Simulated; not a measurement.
# B4F3: one candidate of a structure search

Where does this trial cell of B4F3 go when cell and atoms are let free?

Computed with an electronic-structure code (DFT PBE, scalar-relativistic, plane waves, PAW, unless a step's input says otherwise).

### 1 The system as given

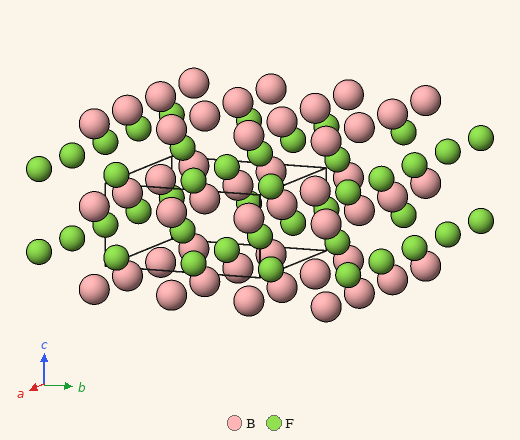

The starting structure, seen slightly off an axis (boron pink, fluorine green). 2×2×2 cells are drawn. Atoms on the faces are drawn again on the opposite ones.

As a file:

```cif
data_structure
_symmetry_space_group_name_H-M 'P 1'
_symmetry_Int_Tables_number 1
_cell_length_a 4.7548
_cell_length_b 4.7548
_cell_length_c 2.3774
_cell_angle_alpha 90.000
_cell_angle_beta 90.000
_cell_angle_gamma 90.000
_cell_volume 53.75
loop_
_atom_site_label
_atom_site_type_symbol
_atom_site_fract_x
_atom_site_fract_y
_atom_site_fract_z
_atom_site_occupancy
B1 B 0.75000 0.75000 0.00000 1
B2 B 0.75000 0.25000 0.00000 1
B3 B 0.25000 0.75000 0.00000 1
B4 B 0.25000 0.25000 0.00000 1
F1 F 0.00000 0.00000 0.50000 1
F2 F 0.00000 0.50000 0.50000 1
F3 F 0.50000 0.00000 0.50000 1
```

Recipe of the guess: ordered vacancies on the anion sites of caesium chloride (P4/mmm, No. 123). Its size is a rough estimate.

### 2 A first look at the guess

input.yaml reads:

```yaml
crystal:
  lattice:
    - [4.75480968, 0.0, 0.0]
    - [0.0, 4.75480968, 0.0]
    - [0.0, 0.0, 2.37740484]
  atoms:
    - { symbol: B, position: [0.75, 0.75, 0.0] }
    - { symbol: B, position: [0.75, 0.25, 0.0] }
    - { symbol: B, position: [0.25, 0.75, 0.0] }
    - { symbol: B, position: [0.25, 0.25, 0.0] }
    - { symbol: F, position: [0.0, 0.0, 0.5] }
    - { symbol: F, position: [0.0, 0.5, 0.5] }
    - { symbol: F, position: [0.5, 0.0, 0.5] }
basis:
  ecutwfc: 420
kpoints:
  mp_grid: { grid: [4, 4, 8] }
hamiltonian:
  xc: pbe
scf:
  occupations: { method: gaussian, width: 0.1 }
  lower_state_search: "off"
output:
  forces: true
  stress: true
  eigenvalues: true
```

On the command line:

```bash
$ dft run input.yaml --threads 1 --pin off --max-ram 2048MiB --backend cpu --events-out ev --progress --plain --runs-dir out
```

The program printed, shortened:

```text
Warning: RAYON_NUM_THREADS=1 ignored (pool sized by the plan → 1); use --threads N
[...]
Pseudopotentials: kind: paw
Pseudopotential: B, paw, valence charge 3, recommended cutoff 420 eV (normal), B.paw
Pseudopotential: F, paw, valence charge 7, recommended cutoff 420 eV (normal), F.paw
Functional definition: PBE
[...]
Crystal: 7 atoms, lattice volume = 53.749 Å³
Basis set: ecut = 420 eV, 1031 PW (Γ), exchange–correlation on 64×64×32 points (8 copies of the dense FFT grid, shifted against one another)
Bands: 24, of which v1, the nominal top of the filled ones, is band 17 counted from 1 (16 counted from 0)
Symmetry: 16 space group operations
Space group: P4/mmm (ITA 123), of the structure as read, at distance tolerance 3.8e-5 Å
[...]
E sigma→0 (E₀):  -3027.074684 eV
Entropy (-TS):   -0.013263 eV (-1.895 meV/atom)
Fermi energy:    9.756373 eV
[...]
--- Forces (eV/Å), atoms counted from 1 ---
  atom   1  B     -1.81042579    -1.81042579     0.00000000
  atom   2  B     -1.81042579     1.81042579     0.00000000
  atom   3  B      1.81042579    -1.81042579     0.00000000
  atom   4  B      1.81042579     1.81042579     0.00000000
  atom   5  F     -0.00000000    -0.00000000     0.00000000
  atom   6  F      0.00000000     0.00000000     0.00000000
  atom   7  F      0.00000000     0.00000000     0.00000000
[...]
--- Stress (GPa, compression-positive) ---
       54.765679       0.000000       0.000000
        0.000000      54.765679       0.000000
        0.000000       0.000000      48.157068
  P = ⅓ Tr σ = 52.5628 GPa (525.628 kbar)
--- Band table (eV; the first three rows and the last of 30) ---
[... band rows left out ...]
[...]
```

Wall time 2.6 s (1 thread of Arm Neoverse V1, shared host); peak memory 0.3 GiB.

Read-out: pressure 52.6 GPa, largest force 2.56 eV/Å, gap on this mesh none (metal). A guess like this is first relaxed loosely on the coarse mesh.

### 3 Spin check on a coarse mesh

input.yaml, as its differences from that of step 2:

```diff
@@ -10,5 +10,5 @@
     - { symbol: B, position: [0.25, 0.25, 0.0] }
-    - { symbol: F, position: [0.0, 0.0, 0.5] }
-    - { symbol: F, position: [0.0, 0.5, 0.5] }
-    - { symbol: F, position: [0.5, 0.0, 0.5] }
+    - { symbol: F, position: [0.0, 0.0, 0.5], spin: 1.0 }
+    - { symbol: F, position: [0.0, 0.5, 0.5], spin: 1.0 }
+    - { symbol: F, position: [0.5, 0.0, 0.5], spin: 1.0 }
 basis:
@@ -26 +26,4 @@
   eigenvalues: true
+  populations: true
+magnetization:
+  spin_polarized: true
```

On the command line:

```bash
$ dft run input.yaml --threads 1 --pin off --max-ram 2048MiB --backend cpu --events-out ev --progress --plain --runs-dir out
```

The program printed, shortened:

```text
[...]
SCF converged after 19 iterations
Magnetization: 0.0000 μB (16.5000 up, 16.5000 down)
Absolute magnetization: 0.0000 μB (∫|ρ↑−ρ↓|, with the PAW one-centre terms)
Spin contamination: 0.0000 ħ² per cell (⟨S²⟩ above its minimum at these occupations)
[...]
Free energy (F): -3027.081315 eV
[...]
E sigma→0 (E₀):  -3027.074684 eV
Entropy (-TS):   -0.013262 eV (-1.895 meV/atom)
Fermi energy:    9.756383 eV
[...]
  P = ⅓ Tr σ = 52.5627 GPa (525.627 kbar)
--- Band table (eV; the first three rows and the last of 60) ---
[... band rows left out ...]
[...]
--- Löwdin populations: 7 sites ---
  site symbol       q [e]    m [muB]
     0      B      2.8451     0.0000
     1      B      2.8451     0.0000
     2      B      2.8451     0.0000
     3      B      2.8451     0.0000
     4      F      7.1658     0.0000
     5      F      7.1585     0.0000
     6      F      7.1585     0.0000
  spilling = 0.004137 (of n_electrons = 33.000000)
```

Run time: 11 s. Hardware: 1 thread of Arm Neoverse V1, shared host; peak memory 0.31 GiB.

Per atom:

```tsv
atom	Löwdin electrons
B1	2.85
B2	2.85
B3	2.85
B4	2.85
F5	7.17
F6	7.16
F7	7.16
```

The same cell is solved with trial moments on F. The largest site moment that stays is 0.00 μB and the cell's total 0.00 μB. The workflow keeps spin only above 0.25 μB on a site, so the next run goes without spin.

[end of part 1 of 3]
